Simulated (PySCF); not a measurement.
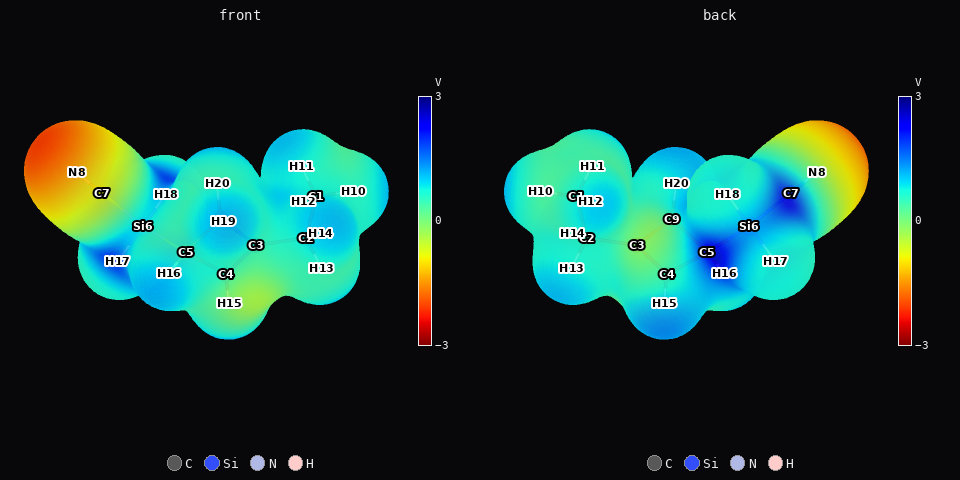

The picture shows: C7H11NSi (SMILES CCC1=C[C@H]([SiH2]C#N)C1). The molecular electrostatic potential painted on the density surface at 0.004 e/bohr³, seen from the front and from behind; red is negative and blue positive.

Geometry: GFN2-xTB.

Theory: PySCF 2.14.0, PBE0/pcSseg-1, SCF density, gas phase, non-relativistic.

```xyz
20

C     2.7316    0.3887    0.7250
C     2.2342   -0.3398   -0.5264
C     0.7497   -0.3258   -0.5935
C    -0.1650    0.3266   -1.3111
C    -1.3390   -0.2836   -0.5923
Si   -2.3942    0.9486    0.3924
C    -3.5979   -0.0543    1.4112
N    -4.3364   -0.6680    2.0361
C    -0.2734   -1.0711    0.2249
H     3.8177    0.3663    0.7702
H     2.3388   -0.0836    1.6225
H     2.4073    1.4270    0.7117
H     2.6397    0.1436   -1.4182
H     2.5885   -1.3742   -0.5032
H    -0.1195    1.0412   -2.1133
H    -1.9580   -0.9271   -1.2231
H    -3.1930    1.8046   -0.4871
H    -1.5810    1.7140    1.3401
H    -0.2938   -2.1484    0.0647
H    -0.2614   -0.8740    1.2968
```

Q: Describe the electrostatic potential map.

A: The most negative region (about −2.1 V, or −48 kcal/mol for a unit charge) lies over N8, the most positive (about +2.2 V, or +51 kcal/mol for a unit charge) over Si6. N8 is a likely acceptor of a hydrogen bond.

The PBE0/pcSseg-1 NMR shielding run behind this (20 atoms in its input) took 58 s (wall time) on one thread of Arm Neoverse V1, with a peak memory of 1 GiB. The host was shared with other jobs.
